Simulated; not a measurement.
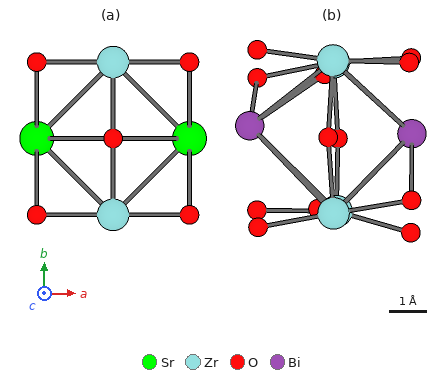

Left: perfect SrZrO3. Right: the same region with a pair of point defects, after relaxing the atoms in a supercell of 40 sites. The picture is a ball-and-stick view of the atoms within 4.6 Å of one point, seen along the c axis.

Level of theory: DFT, PBEsol, PAW, plane waves. Set-up: plane-wave cutoff 420 eV; k-point mesh 1 × 1 × 1; mesh shifted by (0.25, 0.25, 0.25); no spin polarisation. Fermi-Dirac smearing of 0.01 eV. The axes drawn are those of the host's conventional cell.

What kind of defect was made?

Answer. Two strontium atoms are replaced by bismuth, the two sites 4.1 Å apart.

The charge state of the cell is 0.

What does the relaxation do around it?

Answer. One site: in the host the Sr atom has 12 O at 2.92 Å; the Bi atom ends with 3 O at 2.34 to 2.68 Å. The other site: in the host the Sr atom has 12 O at 2.92 Å; the Bi atom ends with 5 O at 2.28 to 2.48 Å. Of the host's atoms, an oxygen atom moves furthest from its site, by 0.63 Å. The Bi atom itself moves about 0.15 Å from where it was put, the exact value depending on how a shift of the host is counted. The Bi atom itself moves about 0.42 Å from where it was put, the exact value depending on how a shift of the host is counted.

Limits of the set-up: the periodic images lie only 8.3 Å apart, so the values are limited by the cell's size.

Cost: the PBEsol relaxation behind this (40 atoms in its input) took 35 s (wall time) on 8 threads of AMD EPYC 9R45. Launch command: `dft run in.yaml --threads 8 --pin off --max-ram 13300MiB --runs-dir r --events-out ev --progress --plain`. The machine was shared, and the program was a development build.
